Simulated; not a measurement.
# Rb2Sb3: one candidate structure, part 2 of 3

Aim: relax Rb2Sb3 from this start, Mg3P2 type (Pn-3m, No. 224), and see where it ends.

DFT PBE, scalar-relativistic, plane waves, PAW. The steps go on from the part before.

## Step 3: Rough relaxation on the coarse mesh

Edit input.yaml of step 2 so:

```diff
@@ -29 +29,6 @@
   eigenvalues: true
+relax:
+  adjacent_minimum: "off"
+  f_tol: 0.04
+  max_steps: 70
+  cell: { stress_tol: 0.4 }
```

Command:

```console
dft run input.yaml --threads 1 --pin off --max-ram 2560MiB --backend cpu --events-out ev --progress --plain --runs-dir out
```

The program printed:

```text
Warning: RAYON_NUM_THREADS=1 ignored (pool sized by the plan → 1); use --threads N
Engine: dft, x86_64-unknown-linux-gnu
Pseudopotentials: kind: paw
Pseudopotential: Rb, paw, valence charge 9, recommended cutoff 420 eV (normal), Rb.paw
Pseudopotential: Sb, paw, valence charge 15, recommended cutoff 420 eV (normal), Sb.paw
Functional definition: PBE
  parameter kappa = 0.804
  parameter beta = 0.06672455060314922
  exchange = pbe_x(kappa = kappa, mu = beta*pi^2/3)
  correlation = pbe_c(beta = beta)
Crystal: 10 atoms, lattice volume = 380.160 Å³
Basis set: ecut = 420 eV, 7441 PW (Γ), exchange–correlation on 100×100×100 points (8 copies of the dense FFT grid, shifted against one another)
Bands: 76, of which v1, the nominal top of the filled ones, is band 63 counted from 1 (62 counted from 0)
Symmetry: 48 space group operations
Space group: Pn-3m (ITA 224), of the structure as read, at distance tolerance 7.2e-5 Å
k-points: 10 of 64
Non-local potential: Rb, projectors of the file, l = 0: 3, l = 1: 2, l = 2: 2
Non-local potential: Sb, projectors of the file, l = 0: 2, l = 1: 2, l = 2: 2, l = 3: 2
PAW form: soft (Blöchl's): semilocal exchange-correlation on the pseudo side does not see the compensation charge
PAW one-centre angular grid: Rb, 110 points (default); XC on 64 Gauss nodes
PAW one-centre angular grid: Sb, 590 points (default); XC on 64 Gauss nodes
Initial density: superposition of atomic densities (neutral atoms: chi_scale 0, normalization atom), corrected by the library's trained network
Initial wavefunctions: pseudopotential atomic-orbital guess
Functional: x = pbe(κ = 0.804, μ = 0.2195149727645171), c = pbe(β = 0.06672455060314922)
SCF iter   1: F=—  HF=-51968.748057 eV  |F-HF|=—  |Δ(HF+E_count)|=         —  Δρ=2.05e-3  dr2=2.83e-2  ethr=1.77e-3  ⟨swp⟩=10.6  Hψ=3461  notcnv=0  defer=12
preconditioner: auto → LDOS  [metal: Δε(μ)=0.030 eV  Ē_g=9.276 eV  σ=0.100 eV  W_gap=0.16  n_scr=80 (ndim 8)  ℏωp=14.5 eV  f_vac=0.126  D(μ)=21.78/eV (n_scr^D=202)  β→1.0]
SCF iter   2: F=—  HF=-51968.749719 eV  |F-HF|=—  |Δ(HF+E_count)|=   1.66e-3  Δρ=1.18e-3  dr2=5.07e-3  ethr=2.25e-5  ⟨swp⟩=2.3  Hψ=1422  notcnv=0  defer=44
SCF iter   3: F=—  HF=-51968.750117 eV  |F-HF|=—  |Δ(HF+E_count)|=   3.98e-4  Δρ=2.30e-4  dr2=6.08e-4  ethr=4.03e-6  ⟨swp⟩=2.0  Hψ=889  notcnv=0  defer=44
SCF iter   4: F=—  HF=-51968.750640 eV  |F-HF|=—  |Δ(HF+E_count)|=   5.23e-4  Δρ=1.01e-4  dr2=1.04e-4  ethr=4.83e-7  ⟨swp⟩=2.0  Hψ=923  notcnv=0  defer=44
SCF iter   5: F=—  HF=-51968.750667 eV  |F-HF|=—  |Δ(HF+E_count)|=   2.65e-5  Δρ=6.73e-5  dr2=2.22e-5  ethr=8.29e-8  ⟨swp⟩=3.0  Hψ=1476  notcnv=0  defer=44
SCF iter   6: F=—  HF=-51968.750092 eV  |F-HF|=—  |Δ(HF+E_count)|=   5.74e-4  Δρ=2.18e-5  dr2=3.38e-6  ethr=1.76e-8  ⟨swp⟩=2.0  Hψ=1353  notcnv=0  defer=44
SCF iter   7: F=—  HF=-51968.750093 eV  |F-HF|=—  |Δ(HF+E_count)|=   8.67e-7  Δρ=5.97e-6  dr2=2.71e-7  ethr=2.68e-9  ⟨swp⟩=2.0  Hψ=991  notcnv=0  defer=44
SCF iter   8: F=-51968.750093 eV  HF=-51968.750093 eV  |F-HF|=2.49e-9  |Δ(HF+E_count)|=   1.36e-7  Δρ=1.95e-6  dr2=2.04e-8  ethr=7.94e-11  ⟨swp⟩=12.4  Hψ=3402  notcnv=0
SCF 1 converged in 8 iterations: F = -51968.750093 eV  dr2 = 2.04e-8
relax step   1: F+E_penalty+E_count = -51968.75009343 eV  Δ(F+E_penalty+E_count) = +0.000e0 eV  max|allowed force component| = 1.642e-17 eV/Å  Δτ_max = 0.0000 Å  P = +6.282 GPa  Ω = 380.160 Å³  (8 SCF iters, dr2 threshold 1.00e-7 eV, accepted)
Crystal: 10 atoms, lattice volume = 438.513 Å³
Basis set: ecut = 420 eV, 8601 PW (Γ), exchange–correlation on 100×100×100 points (8 copies of the dense FFT grid, shifted against one another)
Initial density: handed on by an earlier stage of this run
Initial wavefunctions: those handed on with the density
iter 1 solved again at ethr=1.17e-5 eV; its pass at ethr=3.10e-3 eV (dr2=1.47e-2 eV) is discarded
SCF iter   1: F=—  HF=-51970.210360 eV  |F-HF|=—  |Δ(HF+E_count)|=         —  Δρ=1.59e-3  dr2=1.60e-2  ethr=1.17e-5  ⟨swp⟩=2.8  Hψ=4455  notcnv=0
preconditioner: auto → LDOS  [metal: Δε(μ)=0.018 eV  Ē_g=9.008 eV  σ=0.100 eV  W_gap=0.10  n_scr=80 (ndim 8)  ℏωp=13.5 eV  f_vac=0.160  D(μ)=25.98/eV (n_scr^D=250)  β→1.0]
SCF iter   2: F=—  HF=-51970.210459 eV  |F-HF|=—  |Δ(HF+E_count)|=   9.92e-5  Δρ=6.13e-4  dr2=2.46e-3  ethr=1.17e-5  ⟨swp⟩=3.0  Hψ=1591  notcnv=0
SCF iter   3: F=—  HF=-51970.211071 eV  |F-HF|=—  |Δ(HF+E_count)|=   6.12e-4  Δρ=3.52e-4  dr2=8.17e-4  ethr=1.96e-6  ⟨swp⟩=2.0  Hψ=1402  notcnv=0
SCF iter   4: F=—  HF=-51970.210514 eV  |F-HF|=—  |Δ(HF+E_count)|=   5.57e-4  Δρ=1.13e-4  dr2=8.93e-5  ethr=6.48e-7  ⟨swp⟩=2.0  Hψ=1402  notcnv=0
SCF iter   5: F=—  HF=-51970.210542 eV  |F-HF|=—  |Δ(HF+E_count)|=   2.81e-5  Δρ=3.15e-5  dr2=7.45e-6  ethr=7.09e-8  ⟨swp⟩=2.0  Hψ=1277  notcnv=0
SCF iter   6: F=—  HF=-51970.210544 eV  |F-HF|=—  |Δ(HF+E_count)|=   2.26e-6  Δρ=1.14e-5  dr2=1.18e-6  ethr=5.91e-9  ⟨swp⟩=2.0  Hψ=1062  notcnv=0
SCF iter   7: F=-51970.210545 eV  HF=-51970.210545 eV  |F-HF|=9.99e-8  |Δ(HF+E_count)|=   1.53e-7  Δρ=4.50e-6  dr2=2.59e-7  ethr=7.94e-10  ⟨swp⟩=8.5  Hψ=3303  notcnv=0
SCF 2 converged in 7 iterations: F = -51970.210545 eV  dr2 = 2.59e-7
relax step   2: F+E_penalty+E_count = -51970.21054454 eV  Δ(F+E_penalty+E_count) = -1.460e0 eV  max|allowed force component| = 1.966e-17 eV/Å  Δτ_max = 0.0000 Å  P = +2.221 GPa  Ω = 438.513 Å³  energy of the carried Pulay correction = -4.841e-3 eV  (7 SCF iters, dr2 threshold 1.00e-6 eV, accepted)
Crystal: 10 atoms, lattice volume = 478.576 Å³
Basis set: ecut = 420 eV, 9315 PW (Γ), exchange–correlation on 100×100×100 points (8 copies of the dense FFT grid, shifted against one another)
iter 1 solved again at ethr=4.64e-6 eV; its pass at ethr=3.10e-3 eV (dr2=5.85e-3 eV) is discarded
SCF iter   1: F=—  HF=-51970.549225 eV  |F-HF|=—  |Δ(HF+E_count)|=         —  Δρ=1.01e-3  dr2=9.90e-3  ethr=4.64e-6  ⟨swp⟩=3.0  Hψ=4490  notcnv=0
eigensolver tolerance schedule calibrated: the retry pair's looser diagonalisation under-reported the residual by θ = 0.41 (0.14/decade); ethr = c·dr2/N_el runs at the constant in force after the calibration composes with the one it found (an armed cap, an earlier calibration), c = 4.8e-2
preconditioner: auto → LDOS  [metal: Δε(μ)=0.002 eV  Ē_g=8.888 eV  σ=0.100 eV  W_gap=0.01  n_scr=80 (ndim 8)  ℏωp=12.9 eV  f_vac=0.175  D(μ)=27.19/eV (n_scr^D=250)  β→1.0]
SCF iter   2: F=—  HF=-51970.547593 eV  |F-HF|=—  |Δ(HF+E_count)|=   1.63e-3  Δρ=4.55e-4  dr2=1.71e-3  ethr=3.74e-6  ⟨swp⟩=2.0  Hψ=1398  notcnv=0
SCF iter   3: F=—  HF=-51970.547403 eV  |F-HF|=—  |Δ(HF+E_count)|=   1.90e-4  Δρ=2.90e-4  dr2=7.18e-4  ethr=6.46e-7  ⟨swp⟩=2.0  Hψ=1406  notcnv=0
SCF iter   4: F=—  HF=-51970.547396 eV  |F-HF|=—  |Δ(HF+E_count)|=   7.70e-6  Δρ=8.68e-5  dr2=5.94e-5  ethr=2.71e-7  ⟨swp⟩=2.1  Hψ=1406  notcnv=0
SCF iter   5: F=—  HF=-51970.547428 eV  |F-HF|=—  |Δ(HF+E_count)|=   3.23e-5  Δρ=2.23e-5  dr2=4.93e-6  ethr=2.24e-8  ⟨swp⟩=3.0  Hψ=1671  notcnv=0
SCF iter   6: F=-51970.547430 eV  HF=-51970.547430 eV  |F-HF|=4.29e-8  |Δ(HF+E_count)|=   1.85e-6  Δρ=6.99e-6  dr2=7.54e-7  ethr=3.78e-10  ⟨swp⟩=9.3  Hψ=3474  notcnv=0
SCF 3 converged in 6 iterations: F = -51970.547430 eV  dr2 = 7.54e-7
relax step   3: F+E_penalty+E_count = -51970.54742988 eV  Δ(F+E_penalty+E_count) = -3.369e-1 eV  max|allowed force component| = 1.191e-17 eV/Å  Δτ_max = 0.0000 Å  P = +0.602 GPa  Ω = 478.576 Å³  energy of the carried Pulay correction = -7.787e-3 eV  (6 SCF iters, dr2 threshold 1.00e-6 eV, accepted)
Crystal: 10 atoms, lattice volume = 495.403 Å³
Basis set: ecut = 420 eV, 9771 PW (Γ), exchange–correlation on 100×100×100 points (8 copies of the dense FFT grid, shifted against one another)
iter 1 solved again at ethr=9.95e-7 eV; its pass at ethr=3.10e-3 eV (dr2=1.25e-3 eV) is discarded
SCF iter   1: F=—  HF=-51970.582265 eV  |F-HF|=—  |Δ(HF+E_count)|=         —  Δρ=4.18e-4  dr2=1.95e-3  ethr=9.95e-7  ⟨swp⟩=3.0  Hψ=4610  notcnv=0
eigensolver tolerance schedule calibrated: the retry pair's looser diagonalisation under-reported the residual by θ = 0.36 (0.10/decade); ethr = c·dr2/N_el runs at the constant in force after the calibration composes with the one it found (an armed cap, an earlier calibration), c = 9.5e-2
preconditioner: auto → LDOS  [metal: Δε(μ)=0.046 eV  Ē_g=8.862 eV  σ=0.100 eV  W_gap=0.24  n_scr=80 (ndim 8)  ℏωp=12.7 eV  f_vac=0.180  D(μ)=27.55/eV (n_scr^D=250)  β→1.0]
SCF iter   2: F=—  HF=-51970.581803 eV  |F-HF|=—  |Δ(HF+E_count)|=   4.61e-4  Δρ=1.96e-4  dr2=3.48e-4  ethr=9.95e-7  ⟨swp⟩=3.0  Hψ=1594  notcnv=0
SCF iter   3: F=—  HF=-51970.581405 eV  |F-HF|=—  |Δ(HF+E_count)|=   3.98e-4  Δρ=1.27e-4  dr2=1.56e-4  ethr=2.63e-7  ⟨swp⟩=2.0  Hψ=1402  notcnv=0
SCF iter   4: F=—  HF=-51970.581383 eV  |F-HF|=—  |Δ(HF+E_count)|=   2.23e-5  Δρ=3.93e-5  dr2=1.24e-5  ethr=1.18e-7  ⟨swp⟩=2.2  Hψ=1289  notcnv=0
SCF iter   5: F=—  HF=-51970.581390 eV  |F-HF|=—  |Δ(HF+E_count)|=   7.05e-6  Δρ=9.96e-6  dr2=9.96e-7  ethr=9.36e-9  ⟨swp⟩=2.0  Hψ=1066  notcnv=0
SCF iter   6: F=-51970.581390 eV  HF=-51970.581390 eV  |F-HF|=4.58e-8  |Δ(HF+E_count)|=   3.95e-7  Δρ=4.63e-6  dr2=1.80e-7  ethr=6.85e-10  ⟨swp⟩=7.8  Hψ=3189  notcnv=0
SCF 4 converged in 6 iterations: F = -51970.581390 eV  dr2 = 1.80e-7
relax step   4: F+E_penalty+E_count = -51970.58139014 eV  Δ(F+E_penalty+E_count) = -3.396e-2 eV  max|allowed force component| = 7.517e-18 eV/Å  Δτ_max = 0.0000 Å  P = +0.078 GPa  Ω = 495.403 Å³  energy of the carried Pulay correction = -8.945e-3 eV  (6 SCF iters, dr2 threshold 9.06e-7 eV, accepted)
Basis set: ecut = 420 eV, 9771 PW (Γ), exchange–correlation on 108×108×108 points (8 copies of the dense FFT grid, shifted against one another)
Initial wavefunctions: pseudopotential atomic-orbital guess (no wavefunctions were taken with the density)
iter 1 solved again at ethr=4.34e-7 eV; its pass at ethr=3.10e-3 eV (dr2=5.46e-4 eV) is discarded
SCF iter   1: F=—  HF=-51970.601928 eV  |F-HF|=—  |Δ(HF+E_count)|=         —  Δρ=1.32e-4  dr2=1.86e-5  ethr=4.34e-7  ⟨swp⟩=4.5  Hψ=5777  notcnv=0
preconditioner: auto → LDOS  [metal: Δε(μ)=0.046 eV  Ē_g=8.868 eV  σ=0.100 eV  W_gap=0.24  n_scr=80 (ndim 8)  ℏωp=12.7 eV  f_vac=0.179  D(μ)=27.50/eV (n_scr^D=250)  β→1.0]
SCF iter   2: F=—  HF=-51970.602056 eV  |F-HF|=—  |Δ(HF+E_count)|=   1.27e-4  Δρ=3.39e-5  dr2=3.61e-6  ethr=1.48e-8  ⟨swp⟩=2.0  Hψ=1417  notcnv=0
SCF iter   3: F=—  HF=-51970.602372 eV  |F-HF|=—  |Δ(HF+E_count)|=   3.16e-4  Δρ=9.13e-6  dr2=3.88e-7  ethr=2.87e-9  ⟨swp⟩=2.0  Hψ=1403  notcnv=0
SCF iter   4: F=—  HF=-51970.602372 eV  |F-HF|=—  |Δ(HF+E_count)|=   4.64e-7  Δρ=2.82e-6  dr2=9.27e-8  ethr=3.08e-10  ⟨swp⟩=2.0  Hψ=1406  notcnv=0
SCF iter   5: F=—  HF=-51970.602372 eV  |F-HF|=—  |Δ(HF+E_count)|=   2.47e-9  Δρ=1.11e-6  dr2=1.79e-8  ethr=7.36e-11  ⟨swp⟩=2.0  Hψ=940  notcnv=0
SCF iter   6: F=-51970.602372 eV  HF=-51970.602372 eV  |F-HF|=5.24e-10  |Δ(HF+E_count)|=   1.12e-9  Δρ=4.24e-7  dr2=1.17e-9  ethr=5.08e-12  ⟨swp⟩=9.0  Hψ=2979  notcnv=0
SCF 5 converged in 6 iterations: F = -51970.602372 eV  dr2 = 1.17e-9
relax step   5: F+E_penalty+E_count = -51970.60237225 eV  Δ(F+E_penalty+E_count) = -2.098e-2 eV  max|allowed force component| = 8.327e-18 eV/Å  Δτ_max = 0.0000 Å  P = +0.178 GPa  Ω = 495.403 Å³  stress off target by 1.78e-1 GPa  SCF on the basis re-selected at this cell (its energy is not comparable with the rows above)  (6 SCF iters)
basis re-selected at this cell: Δ(F+E_penalty+E_count) = -2.098e-2 eV, ΔP = +0.100 GPa vs the last step (what re-selecting the basis moved, of the pressure what is left beyond the Pulay correction that the steps carried, after the strain that the cell walked since its last selection, with what the two solves' SCF thresholds leave and, on support functions, any second-order correction that the steps lacked; it is no measure of the basis error at this ecutwfc). The dense FFT grid was sized anew with the basis: this SCF ran on 54×54×54 points, the steps before it on 50×50×50, so part of this shift can come from that change (see relax.cell in the input reference). This SCF's stress stands 1.78e-1 GPa from its target on what of the cell is left free (relax.cell.stress_tol is 4.00e-1 GPa) and its largest allowed force component is 8.33e-18 eV/Å (relax.f_tol is 4.00e-2 eV/Å): within both
SCF converged after 6 iterations
Free energy (F): -51970.602372 eV
Harris-Foulkes:  -51970.602372 eV  (|F-HF|=5.24e-10)
Internal energy: -51970.464865 eV  (E = F + TS)
E sigma→0 (E₀):  -51970.533619 eV
Entropy (-TS):   -0.137507 eV (-13.751 meV/atom)
Fermi energy:    3.431156 eV
--- Per-component energies (eV) ---
  E_band       = -1845.223402
  E_kinetic    = 2005.626643
  E_local      = -15313.792146  (includes V_loc(G=0)·N_el)
  E_nonlocal   = 2862.751083
  E_hartree    = 6410.821298
  E_xc         = -1344.891394
  E_vxc        = -1113.876438  (∫ρ·V_xc dr)
  E_paw        = -37919.986021  (= ΣΔE_a)
  E_vpaw       = -3107.574874  (= ΣTr[D̂ρ^β])
  E_aug_tail   = -0.000012  (compensation charges beyond the density's cutoff)
  E_ewald      = -8670.994316
  E_smearing   = -0.137507  (= −TS)
  E_closure    = -0.000000  (closes the sum)
  Σ components = -51970.602372   (vs F -51970.602372, Δ=0.00e0)
--- Forces (eV/Å), atoms counted from 1 ---
  atom   1  Rb     0.00000000    -0.00000000    -0.00000000
  atom   2  Rb    -0.00000000    -0.00000000     0.00000000
  atom   3  Rb     0.00000000    -0.00000000     0.00000000
  atom   4  Rb     0.00000000    -0.00000000     0.00000000
  atom   5  Sb    -0.00000000    -0.00000000     0.00000000
  atom   6  Sb    -0.00000000    -0.00000000    -0.00000000
  atom   7  Sb     0.00000000     0.00000000     0.00000000
  atom   8  Sb    -0.00000000    -0.00000000     0.00000000
  atom   9  Sb     0.00000000     0.00000000    -0.00000000
  atom  10  Sb    -0.00000000     0.00000000    -0.00000000
  max |Σ_I F_I| component: 1.01e-18 eV/Å
--- Stress (GPa, compression-positive) ---
        0.178270       0.000000      -0.000000
        0.000000       0.178270       0.000000
       -0.000000       0.000000       0.178270
  P = ⅓ Tr σ = 0.1783 GPa (1.783 kbar)
--- Band table (eV; the first three rows and the last of 10) ---
  k-point 0: bands = ["-24.9502", "-24.9502", "-24.9502", "-24.9497", "-24.9497", "-24.9497", "-24.9477", "-24.9437", "-24.9437", "-24.9353", "-24.9353", "-24.9308", "-24.8683", "-24.8683", "-24.8683", "-24.8673", "-24.8673", "-24.8673", "-24.8671", "-24.8671", "-24.8671", "-24.8670", "-24.8670", "-24.8670", "-24.8364", "-24.8348", "-24.8348", "-24.8321", "-24.8321", "-24.8310", "-22.9801", "-22.9751", "-22.9751", "-22.9751", "-7.5276", "-7.5276", "-7.2438", "-7.2438", "-7.2438", "-7.2306", "-7.2107", "-7.2107", "-7.2107", "-7.1421", "-7.1421", "-7.1421", "-5.2283", "-4.2918", "-4.2918", "-4.2781", "-4.2781", "-3.8039", "1.4152", "1.4152", "1.4152", "2.2963", "2.2963", "2.2963", "3.0898", "3.0898", "3.0898", "3.5158", "3.5158", "3.5158", "4.9789", "4.9789", "4.9789", "5.3723", "5.3723", "5.3723", "6.1592", "7.3095", "7.3134", "7.3134", "7.3134", "8.3314"]
  k-point 1: bands = ["-24.9503", "-24.9503", "-24.9502", "-24.9498", "-24.9496", "-24.9496", "-24.9469", "-24.9441", "-24.9424", "-24.9365", "-24.9348", "-24.9316", "-24.8684", "-24.8684", "-24.8682", "-24.8673", "-24.8673", "-24.8673", "-24.8672", "-24.8671", "-24.8671", "-24.8670", "-24.8670", "-24.8670", "-24.8361", "-24.8350", "-24.8344", "-24.8325", "-24.8320", "-24.8312", "-22.9794", "-22.9758", "-22.9751", "-22.9751", "-7.4894", "-7.4885", "-7.2880", "-7.2669", "-7.2403", "-7.2403", "-7.2192", "-7.2131", "-7.2131", "-7.1583", "-7.1436", "-7.1436", "-5.0884", "-4.4242", "-4.2907", "-4.2812", "-4.2216", "-3.8985", "1.5242", "1.5242", "1.8050", "2.1644", "2.1644", "2.5887", "3.0939", "3.0939", "3.1711", "3.3400", "3.4438", "3.4438", "4.4122", "4.5166", "5.0315", "5.0315", "5.3464", "5.3464", "6.4983", "7.3602", "7.5190", "7.7083", "7.7083", "8.4563"]
  k-point 2: bands = ["-24.9503", "-24.9503", "-24.9500", "-24.9500", "-24.9496", "-24.9496", "-24.9453", "-24.9453", "-24.9394", "-24.9394", "-24.9333", "-24.9333", "-24.8684", "-24.8684", "-24.8677", "-24.8677", "-24.8673", "-24.8673", "-24.8671", "-24.8671", "-24.8671", "-24.8671", "-24.8670", "-24.8670", "-24.8355", "-24.8355", "-24.8335", "-24.8335", "-24.8317", "-24.8317", "-22.9776", "-22.9776", "-22.9750", "-22.9750", "-7.3908", "-7.3908", "-7.3873", "-7.3873", "-7.2359", "-7.2359", "-7.2164", "-7.2164", "-7.1904", "-7.1904", "-7.1450", "-7.1450", "-4.7555", "-4.7555", "-4.2870", "-4.2870", "-4.0755", "-4.0755", "1.7281", "1.7281", "1.9376", "1.9376", "2.7263", "2.7263", "3.0900", "3.0900", "3.3851", "3.3851", "3.3858", "3.3858", "3.4962", "3.4962", "5.0955", "5.0955", "5.3134", "5.3134", "7.1664", "7.1664", "7.9735", "7.9735", "8.4180", "8.4180"]
  k-point 9: bands = ["-24.9514", "-24.9498", "-24.9498", "-24.9495", "-24.9495", "-24.9495", "-24.9393", "-24.9393", "-24.9393", "-24.9393", "-24.9393", "-24.9393", "-24.8683", "-24.8683", "-24.8683", "-24.8673", "-24.8673", "-24.8673", "-24.8671", "-24.8671", "-24.8671", "-24.8671", "-24.8671", "-24.8671", "-24.8336", "-24.8336", "-24.8336", "-24.8336", "-24.8336", "-24.8336", "-22.9766", "-22.9766", "-22.9766", "-22.9754", "-7.4655", "-7.4655", "-7.4655", "-7.2146", "-7.2146", "-7.2146", "-7.2123", "-7.2123", "-7.1856", "-7.1441", "-7.1441", "-7.1441", "-4.6522", "-4.6522", "-4.6522", "-4.1660", "-4.1660", "-4.1660", "2.4787", "2.7398", "2.8433", "2.8433", "2.8433", "3.0486", "3.0486", "3.0486", "3.1051", "3.1051", "3.3475", "3.3475", "3.3475", "3.5705", "3.5705", "3.5705", "3.8264", "3.8264", "7.9570", "7.9570", "7.9570", "8.0413", "8.5407", "8.5407"]
--- Relaxed structure (4 steps of the walk, 4 accepted, 1 SCFs on fresh bases) ---
  F+E_penalty+E_count = -51970.60237225 eV   max|allowed force component| = 8.327e-18 eV/Å   (the final SCF, on the basis selected at the relaxed cell)
  cell:  # Å, volume = 495.4027 Å³
    - [7.912604646729116, -2.0543252740130518e-33, 1.4123486258839726e-33]
    - [-5.1358131850326295e-34, 7.912604646729116, -5.135813185032629e-34]
    - [8.9876730738071e-34, -5.135813185032629e-34, 7.912604646729116]
  atoms:
    - { symbol: Rb, position: [0.25000000000000006, 0.25000000000000006, 0.25000000000000006] }
    - { symbol: Rb, position: [0.25000000000000006, 0.75, 0.75] }
    - { symbol: Rb, position: [0.75, 0.75, 0.25000000000000006] }
    - { symbol: Rb, position: [0.75, 0.25000000000000006, 0.75] }
    - { symbol: Sb, position: [-2.8047182175913403e-35, 0.5000000000000001, 0.5000000000000001] }
    - { symbol: Sb, position: [7.5421939510648e-37, 0.5000000000000001, -1.2654615815266865e-34] }
    - { symbol: Sb, position: [0.5000000000000001, -2.0373443361903988e-35, 0.5000000000000001] }
    - { symbol: Sb, position: [-1.253873517613346e-35, 1.6736054816140875e-35, 0.5000000000000001] }
    - { symbol: Sb, position: [0.5000000000000001, 7.874085101980888e-36, 1.063055577938041e-34] }
    - { symbol: Sb, position: [0.5000000000000001, 0.5000000000000001, -1.383298085069658e-35] }
```

Run time: 74 s. Hardware: 1 thread of AMD EPYC 7B13 (Zen 3), shared host; peak memory 0.83 GiB.

Relaxation path:

| step | energy from step 1 (eV/cell) | largest force component (eV/Å) | pressure (GPa) | volume (Å³) |
| --- | --- | --- | --- | --- |
| 1 | 0.0000 | 0.0000 | 6.28 | 380.16 |
| 2 | -1.4605 | 0.0000 | 2.22 | 438.51 |
| 3 | -1.7973 | 0.0000 | 0.60 | 478.58 |
| 4 | -1.8313 | 0.0000 | 0.08 | 495.40 |
| 5 | -1.8523 | 0.0000 | 0.18 | 495.40 |

Step 1 is the start. Step 5 repeats the geometry before it on a plane-wave basis chosen anew for that cell, so its energy need not be comparable with the rows above.

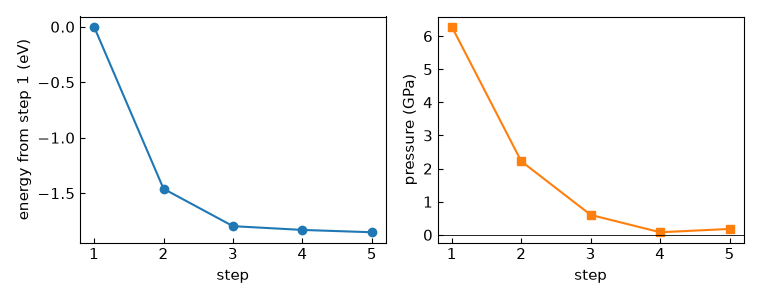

Energy and pressure along the relaxation.

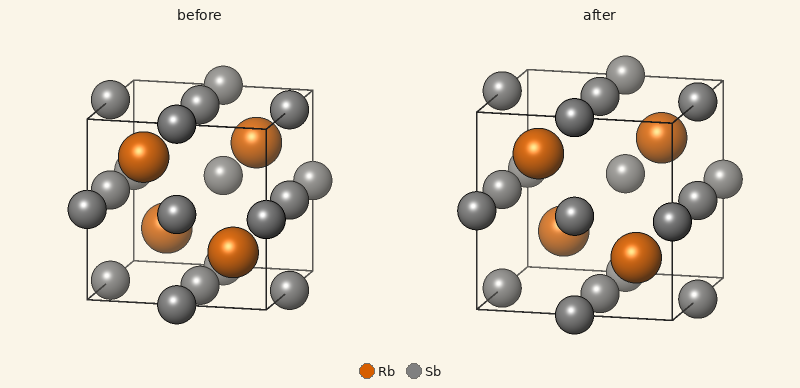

The structure before (left) and after (right) the relaxation, drawn at the same scale.

|  | before | after | change |
| --- | --- | --- | --- |
| a (Å) | 7.244 | 7.913 | +9.2 % |
| b (Å) | 7.244 | 7.913 | +9.2 % |
| c (Å) | 7.244 | 7.913 | +9.2 % |
| volume (Å³/atom) | 38.02 | 49.54 | +30.3 % |
| shortest distance (Å) | 3.137 | 3.426 | +9.2 % |
| space group (0.01 Å) | Pn-3m | Pn-3m | same |

Forces and stress were held to the start's 48 operations: a distortion of lower symmetry was not tested.

(Continued in part 3 of 3.)
